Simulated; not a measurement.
# Eu3Si (antiAuCu3): the equilibrium volume

At what volume is Eu3Si (antiAuCu3) free of pressure? This structure was made by substitution into a known type, so it needn't be the compound's stable form.

Computed with an electronic-structure code (DFT PBE, scalar-relativistic, plane waves, PAW, unless a step's input says otherwise).

1 further run of the same task is left out (it didn't finish). Runs told in other sessions of the task aren't counted.

### Step 1. The system as given

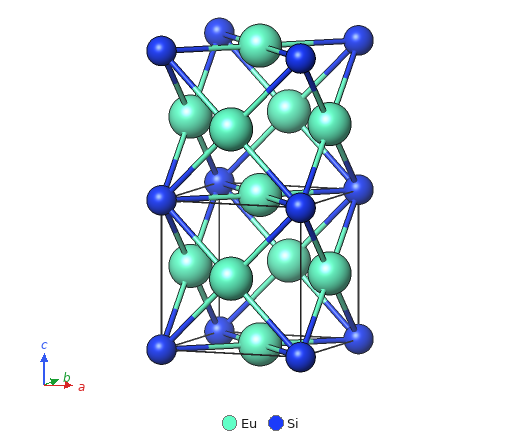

Start, viewed slightly off an axis; europium green, silicon blue. 1×1×2 cells are drawn. Atoms on the faces are drawn again on the opposite ones.

Coordinates:

```xyz
4
Lattice="5.0189 0.0000 0.0000 0.0000 5.0189 0.0000 0.0000 0.0000 5.0189" Properties=species:S:1:pos:R:3 pbc="T T T"
Eu    0.0000    2.5094    2.5094
Eu    2.5094    2.5094    0.0000
Eu    2.5094    0.0000    2.5094
Si    0.0000    0.0000    0.0000
```

Starting moments: Eu 7.00 μB.

### Step 2. At the starting volume

The input, input.yaml:

```yaml
crystal:
  lattice:
    - [5.0188620882, 0.0, 0.0]
    - [0.0, 5.0188620882, 0.0]
    - [0.0, 0.0, 5.0188620882]
  atoms:
    - { symbol: Eu, position: [0.0, 0.5, 0.5], spin: 7.0 }
    - { symbol: Eu, position: [0.5, 0.5, 0.0], spin: 7.0 }
    - { symbol: Eu, position: [0.5, 0.0, 0.5], spin: 7.0 }
    - { symbol: Si, position: [0.0, 0.0, 0.0] }
basis:
  ecutwfc: 420
  ecutrho_ratio: 4
kpoints:
  mp_grid: { grid: [8, 8, 8] }
hamiltonian:
  xc: pbe
scf:
  occupations: { method: gaussian, width: 0.05 }
output:
  forces: true
  stress: true
  eigenvalues: true
  populations: true
magnetization:
  spin_polarized: true
```

Launch:

```
$ dft run input.yaml --threads 2 --pin off --max-ram 2662MiB --backend cpu --events-out ev --progress --plain --runs-dir out
```

The program printed, shortened:

```text
Warning: RAYON_NUM_THREADS=2 ignored (pool sized by the plan → 2); use --threads N
Eu: projections on atomic orbitals take those of the free atom [Kr 4d10] 4f7 5s2 5p6 5d0 6s2, of charge +0.00 (hamiltonian.pseudopotentials.projection_atoms); the dataset's partial waves leave at most 1.0e-3 of an orbital's norm unspanned inside its sphere
band count auto-derived: 47 (N_el = 55.0; filled up to band 28; 46 by the electrons, moments and atoms)
[...]
Pseudopotentials: kind: paw
Pseudopotential: Eu, paw, valence charge 17, recommended cutoff 420 eV (normal), Eu.paw
Pseudopotential: Si, paw, valence charge 4, recommended cutoff 420 eV (normal), Si.paw
Functional definition: PBE
[...]
Crystal: 4 atoms, lattice volume = 126.420 Å³
Basis set: ecut = 420 eV, 2517 PW (Γ), exchange–correlation on 72×72×72 points (8 copies of the dense FFT grid, shifted against one another)
Bands: 47, of which v1, the nominal top of the filled ones, is band 28 counted from 1 (27 counted from 0)
Symmetry: 48 space group operations
Space group: Pm-3m (ITA 221), of the structure as read, at distance tolerance 5.0e-5 Å
Magnetic group: BNS 221.92 (UNI 1594), of the structure as read, at distance tolerance 5.0e-5 Å
k-points: 35 of 512
[...]
Starting moments: Σ|m| = 21 μB on 3 of 4 sites
[...]
SCF iter  13: F=-26936.089222 eV  HF=-26936.089222 eV  |F-HF|=1.84e-9  |Δ(HF+E_count)|=   6.76e-8  Δρ=1.25e-6 (↑1.25e-6 ↓5.68e-7)  dr2=3.13e-9  dr2_m=4.71e-10  M=21.637 μB ∫|m|=22.034 μB  ethr=1.55e-10  ⟨swp⟩=10.4  Hψ=16961  notcnv=0
[...]
SCF converged after 13 iterations
Magnetization: 21.6365 μB (38.3183 up, 16.6817 down)
Absolute magnetization: 22.0344 μB (∫|ρ↑−ρ↓|, with the PAW one-centre terms)
Spin contamination: 0.0784 ħ² per cell (⟨S²⟩ above its minimum at these occupations)
Per-site moments (μB) at R_I (Å): [(7.018662827955567, 1.4639094592675972), (7.018662827955566, 1.4639094592675972), (7.018662827955566, 1.4639094592675972), (-0.19485121300994468, 1.4639094592675972)]
Free energy (F): -26936.089222 eV
[...]
E sigma→0 (E₀):  -26936.087333 eV
Entropy (-TS):   -0.003779 eV (-0.945 meV/atom)
Fermi energy:    10.200812 eV
[...]
--- Forces (eV/Å), atoms counted from 1 ---
  atom   1  Eu     0.00000000    -0.00000000    -0.00000000
  atom   2  Eu     0.00000000     0.00000000     0.00000000
  atom   3  Eu     0.00000000    -0.00000000     0.00000000
  atom   4  Si    -0.00000000     0.00000000     0.00000000
[...]
--- Stress (GPa, compression-positive) ---
       -2.880330       0.000000       0.000000
       -0.000000      -2.880330      -0.000000
        0.000000      -0.000000      -2.880330
  P = ⅓ Tr σ = -2.8803 GPa (-28.803 kbar)
--- Band table (eV; the first three rows and the last of 70) ---
[...]
--- Löwdin populations: 4 sites ---
  site symbol       q [e]    m [muB]
     0     Eu     16.8889     7.3030
     1     Eu     16.8889     7.3030
     2     Eu     16.8889     7.3030
     3     Si      4.2732    -0.2974
  spilling = 0.001092 (of n_electrons = 55.000000)
```

Wall time 25 s (2 threads of Arm Neoverse V2, shared host); peak memory 0.62 GiB.

This gives: volume 31.605 Å³/atom, pressure -2.88 GPa, metallic, spin moments in the atoms' spheres Eu 7.02; Si -0.19 μB.

### Step 3. Next volume: 30.998 Å³/atom

The input, input.yaml:

```yaml
crystal:
  lattice:
    - [4.9865298432, 0.0, 0.0]
    - [0.0, 4.9865298432, 0.0]
    - [0.0, 0.0, 4.9865298432]
  atoms:
    - { symbol: Eu, position: [0.0, 0.5, 0.5], spin: 7.72 }
    - { symbol: Eu, position: [0.5, 0.5, 0.0], spin: 7.72 }
    - { symbol: Eu, position: [0.5, 0.0, 0.5], spin: 7.72 }
    - { symbol: Si, position: [0.0, 0.0, 0.0] }
basis:
  ecutwfc: 420
  ecutrho_ratio: 4
kpoints:
  mp_grid: { grid: [8, 8, 8] }
hamiltonian:
  xc: pbe
scf:
  occupations: { method: gaussian, width: 0.05 }
output:
  forces: true
  stress: true
  eigenvalues: true
  populations: true
magnetization:
  spin_polarized: true
```

Launch:

```
$ dft run input.yaml --threads 2 --pin off --max-ram 2662MiB --backend cpu --events-out ev --progress --plain --runs-dir out
```

The program printed, shortened:

```text
Warning: where an SCF of this run starts from atoms to list the orders of its open shells, Eu (sites 0, 1, 2, from 0) starts with 6.32 μB on its 4f shell and 0.68 μB on its 5d shell, in the place of the 7.72 μB that the deck gives it: its open shells can hold no more by Hund's first rule. [...]
Warning: RAYON_NUM_THREADS=2 ignored (pool sized by the plan → 2); use --threads N
Eu: projections on atomic orbitals take those of the free atom [Kr 4d10] 4f7 5s2 5p6 5d0 6s2, of charge +0.00 (hamiltonian.pseudopotentials.projection_atoms); the dataset's partial waves leave at most 1.0e-3 of an orbital's norm unspanned inside its sphere
[...]
Pseudopotentials: kind: paw
Pseudopotential: Eu, paw, valence charge 17, recommended cutoff 420 eV (normal), Eu.paw
Pseudopotential: Si, paw, valence charge 4, recommended cutoff 420 eV (normal), Si.paw
Functional definition: PBE
[...]
Crystal: 4 atoms, lattice volume = 123.992 Å³
[...]
Spin contamination: 0.0778 ħ² per cell (⟨S²⟩ above its minimum at these occupations)
Per-site moments (μB) at R_I (Å): [(7.015740692874444, 1.454478740020272), (7.015740692874445, 1.454478740020272), (7.015740692874446, 1.454478740020272), (-0.1924903505067658, 1.454478740020272)]
Free energy (F): -26936.129901 eV
[...]
E sigma→0 (E₀):  -26936.128168 eV
Entropy (-TS):   -0.003464 eV (-0.866 meV/atom)
Fermi energy:    10.439507 eV
[...]
--- Forces (eV/Å), atoms counted from 1 ---
  atom   1  Eu     0.00000000    -0.00000000    -0.00000000
  atom   2  Eu     0.00000000    -0.00000000     0.00000000
  atom   3  Eu     0.00000000    -0.00000000     0.00000000
  atom   4  Si    -0.00000000    -0.00000000    -0.00000000
[...]
--- Stress (GPa, compression-positive) ---
       -2.482555       0.000000       0.000000
        0.000000      -2.482555       0.000000
        0.000000       0.000000      -2.482555
  P = ⅓ Tr σ = -2.4826 GPa (-24.826 kbar)
--- Band table (eV; the first three rows and the last of 70) ---
[...]
--- Löwdin populations: 4 sites ---
  site symbol       q [e]    m [muB]
     0     Eu     16.8965     7.3068
     1     Eu     16.8965     7.3068
     2     Eu     16.8965     7.3068
     3     Si      4.2525    -0.2961
  spilling = 0.001054 (of n_electrons = 55.000000)
```

Run time: 24 s. Hardware: 2 threads of Arm Neoverse V2, shared host; peak memory 0.62 GiB.

Result: volume 30.998 Å³/atom, pressure -2.48 GPa, metallic, spin moments in the atoms' spheres Eu 7.02; Si -0.19 μB.

### Step 4. Next volume: 28.238 Å³/atom

Edit input.yaml of step 3 so:

```diff
@@ -2,5 +2,5 @@
   lattice:
-    - [4.9865298432, 0.0, 0.0]
-    - [0.0, 4.9865298432, 0.0]
-    - [0.0, 0.0, 4.9865298432]
+    - [4.8339003866, 0.0, 0.0]
+    - [0.0, 4.8339003866, 0.0]
+    - [0.0, 0.0, 4.8339003866]
   atoms:
```

Launch:

```
$ dft run input.yaml --threads 2 --pin off --max-ram 2662MiB --backend cpu --events-out ev --progress --plain --runs-dir out
```

The program printed, shortened:

```text
Warning: where an SCF of this run starts from atoms to list the orders of its open shells, Eu (sites 0, 1, 2, from 0) starts with 6.32 μB on its 4f shell and 0.68 μB on its 5d shell, in the place of the 7.72 μB that the deck gives it: its open shells can hold no more by Hund's first rule. [...]
Warning: RAYON_NUM_THREADS=2 ignored (pool sized by the plan → 2); use --threads N
Eu: projections on atomic orbitals take those of the free atom [Kr 4d10] 4f7 5s2 5p6 5d0 6s2, of charge +0.00 (hamiltonian.pseudopotentials.projection_atoms); the dataset's partial waves leave at most 1.0e-3 of an orbital's norm unspanned inside its sphere
[...]
Pseudopotentials: kind: paw
Pseudopotential: Eu, paw, valence charge 17, recommended cutoff 420 eV (normal), Eu.paw
Pseudopotential: Si, paw, valence charge 4, recommended cutoff 420 eV (normal), Si.paw
Functional definition: PBE
[...]
Crystal: 4 atoms, lattice volume = 112.952 Å³
[...]
Spin contamination: 0.0744 ħ² per cell (⟨S²⟩ above its minimum at these occupations)
Per-site moments (μB) at R_I (Å): [(6.994176055431207, 1.4099595439648678), (6.994176055431201, 1.4099595439648678), (6.994176055431198, 1.4099595439648678), (-0.17984784135218476, 1.4099595439648678)]
Free energy (F): -26936.220270 eV
[...]
E sigma→0 (E₀):  -26936.218719 eV
Entropy (-TS):   -0.003103 eV (-0.776 meV/atom)
Fermi energy:    11.643061 eV
[...]
--- Forces (eV/Å), atoms counted from 1 ---
  atom   1  Eu     0.00000000     0.00000000     0.00000000
  atom   2  Eu     0.00000000    -0.00000000     0.00000000
  atom   3  Eu     0.00000000    -0.00000000     0.00000000
  atom   4  Si    -0.00000000    -0.00000000    -0.00000000
[...]
--- Stress (GPa, compression-positive) ---
        0.083295      -0.000000       0.000000
        0.000000       0.083295      -0.000000
        0.000000       0.000000       0.083295
  P = ⅓ Tr σ = 0.0833 GPa (0.833 kbar)
--- Band table (eV; the first three rows and the last of 70) ---
[...]
--- Löwdin populations: 4 sites ---
  site symbol       q [e]    m [muB]
     0     Eu     16.9338     7.3117
     1     Eu     16.9338     7.3117
     2     Eu     16.9338     7.3117
     3     Si      4.1483    -0.2875
  spilling = 0.000914 (of n_electrons = 55.000000)
```

It took 22 s on 2 threads of Arm Neoverse V2, shared host; peak memory 0.6 GiB.

In short: volume 28.238 Å³/atom, pressure 0.08 GPa, a metal on this mesh, spin moments in the atoms' spheres Eu 6.99; Si -0.18 μB.

### Step 5. Next volume: 28.308 Å³/atom

The input, input.yaml:

```yaml
crystal:
  lattice:
    - [4.8379082843, 0.0, 0.0]
    - [0.0, 4.8379082843, 0.0]
    - [0.0, 0.0, 4.8379082843]
  atoms:
    - { symbol: Eu, position: [0.0, 0.5, 0.5], spin: 7.69 }
    - { symbol: Eu, position: [0.5, 0.5, 0.0], spin: 7.69 }
    - { symbol: Eu, position: [0.5, 0.0, 0.5], spin: 7.69 }
    - { symbol: Si, position: [0.0, 0.0, 0.0] }
basis:
  ecutwfc: 420
  ecutrho_ratio: 4
kpoints:
  mp_grid: { grid: [8, 8, 8] }
hamiltonian:
  xc: pbe
scf:
  occupations: { method: gaussian, width: 0.05 }
output:
  forces: true
  stress: true
  eigenvalues: true
  populations: true
magnetization:
  spin_polarized: true
```

Launch:

```
$ dft run input.yaml --threads 2 --pin off --max-ram 2662MiB --backend cpu --events-out ev --progress --plain --runs-dir out
```

The program printed, shortened:

```text
Warning: where an SCF of this run starts from atoms to list the orders of its open shells, Eu (sites 0, 1, 2, from 0) starts with 6.32 μB on its 4f shell and 0.68 μB on its 5d shell, in the place of the 7.69 μB that the deck gives it: its open shells can hold no more by Hund's first rule. [...]
Warning: RAYON_NUM_THREADS=2 ignored (pool sized by the plan → 2); use --threads N
Eu: projections on atomic orbitals take those of the free atom [Kr 4d10] 4f7 5s2 5p6 5d0 6s2, of charge +0.00 (hamiltonian.pseudopotentials.projection_atoms); the dataset's partial waves leave at most 1.0e-3 of an orbital's norm unspanned inside its sphere
[...]
Pseudopotentials: kind: paw
Pseudopotential: Eu, paw, valence charge 17, recommended cutoff 420 eV (normal), Eu.paw
Pseudopotential: Si, paw, valence charge 4, recommended cutoff 420 eV (normal), Si.paw
Functional definition: PBE
[...]
Crystal: 4 atoms, lattice volume = 113.233 Å³
[...]
Spin contamination: 0.0745 ħ² per cell (⟨S²⟩ above its minimum at these occupations)
Per-site moments (μB) at R_I (Å): [(6.994869298381295, 1.4111285737671813), (6.994869298381294, 1.4111285737671813), (6.994869298381294, 1.4111285737671813), (-0.18022231466182653, 1.4111285737671813)]
Free energy (F): -26936.220364 eV
[...]
E sigma→0 (E₀):  -26936.218816 eV
Entropy (-TS):   -0.003095 eV (-0.774 meV/atom)
Fermi energy:    11.609749 eV
[...]
--- Forces (eV/Å), atoms counted from 1 ---
  atom   1  Eu     0.00000000     0.00000000     0.00000000
  atom   2  Eu     0.00000000     0.00000000     0.00000000
  atom   3  Eu     0.00000000    -0.00000000     0.00000000
  atom   4  Si    -0.00000000     0.00000000     0.00000000
[...]
--- Stress (GPa, compression-positive) ---
        0.000323       0.000000       0.000000
       -0.000000       0.000323       0.000000
        0.000000      -0.000000       0.000323
  P = ⅓ Tr σ = 0.0003 GPa (0.003 kbar)
--- Band table (eV; the first three rows and the last of 70) ---
[...]
--- Löwdin populations: 4 sites ---
  site symbol       q [e]    m [muB]
     0     Eu     16.9328     7.3118
     1     Eu     16.9328     7.3118
     2     Eu     16.9328     7.3118
     3     Si      4.1512    -0.2878
  spilling = 0.000917 (of n_electrons = 55.000000)
```

It took 22 s on 2 threads of Arm Neoverse V2, shared host; peak memory 0.6 GiB.

Result: volume 28.308 Å³/atom, pressure 0.00 GPa, a metal on this mesh, spin moments in the atoms' spheres Eu 6.99; Si -0.18 μB.

### Step 6. Pressure against volume so far

```csv
step,level,mesh,relaxed,volume (Å³/atom),pressure (GPa)
2,PBE,8×8×8,nothing,31.605,-2.88
3,PBE,8×8×8,nothing,30.998,-2.48
4,PBE,8×8×8,nothing,28.238,0.08
5,PBE,8×8×8,nothing,28.308,0.00
```

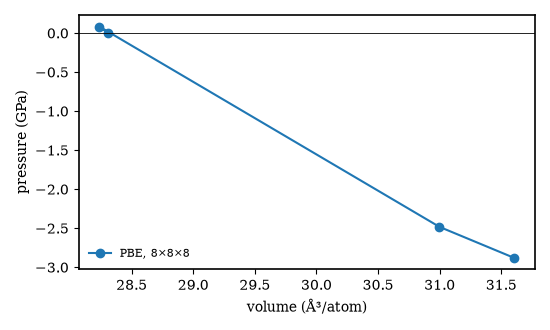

Pressure against volume, run by run.

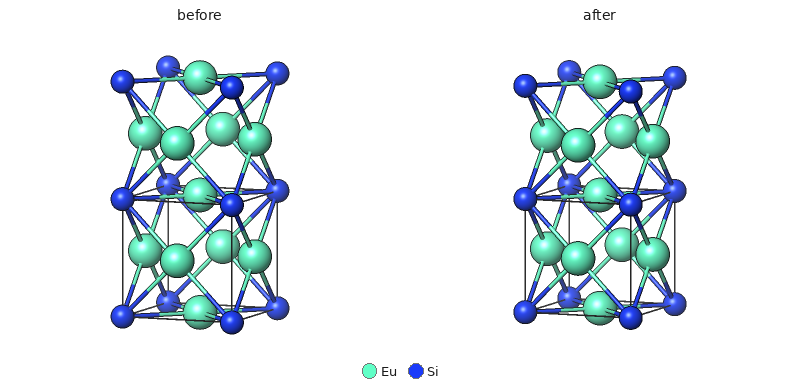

Before and after, drawn at the same scale.

How the cell compares, before and after:

| cell as typed | before | after | change |
| --- | --- | --- | --- |
| a (Å) | 5.019 | 4.838 | -3.6 % |
| b (Å) | 5.019 | 4.838 | -3.6 % |
| c (Å) | 5.019 | 4.838 | -3.6 % |
| volume (Å³/atom) | 31.605 | 28.308 | -10.4 % |
| shortest distance (Å) | 3.549 | 3.421 | -3.6 % |
| space group | Pm-3m | Pm-3m | same |

### Step 7. What came out

```
               quantity                                                                      value
                 volume                                                             28.308 Å³/atom
               pressure                                                                   0.00 GPa
      conventional cell  a = 4.838 Å, b = 4.838 Å, c = 4.838 Å, α = 90.00°, β = 90.00°, γ = 90.00°
        gap on the mesh                                                               none (metal)
spin moments in spheres                                                       Eu 6.99; Si -0.18 μB
```

In words: From the first run shown, the volume went from 31.61 to 28.31 Å³/atom (-10.4 %) in 4 runs, where the pressure is zero within 0.01 GPa. No U acts on the 4f shell, so its levels can lie too near the Fermi level. Spin–orbit coupling is left out, though the cell holds Eu; it splits the 4f levels.
